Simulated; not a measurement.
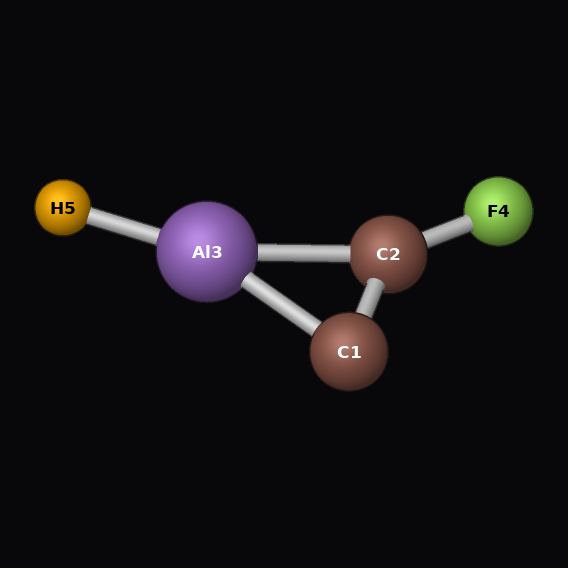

The questions are on Mulliken charges. Charge 0, doublet. The computed structure is the end point of a PBE0-D4/def2-TZVP optimisation. No frequency run is at hand to confirm it as a minimum. Method: UKS PBE0-D4/def2-TZVP.

List the Mulliken charges.

```json
{"atom": "C1", "value (e)": "−0.19"}
{"atom": "C2", "value (e)": "0.08"}
{"atom": "Al3", "value (e)": "0.29"}
{"atom": "F4", "value (e)": "−0.15"}
{"atom": "H5", "value (e)": "−0.03"}
```

Mulliken values depend strongly on the basis set and can even reverse the polarity of a bond.

Cost: the PBE0-D4/def2-TZVP run behind this (5 atoms in its input) took 22 s of wall time on 2 threads of Arm Neoverse V1. The host was shared with other jobs. The program was a development build.
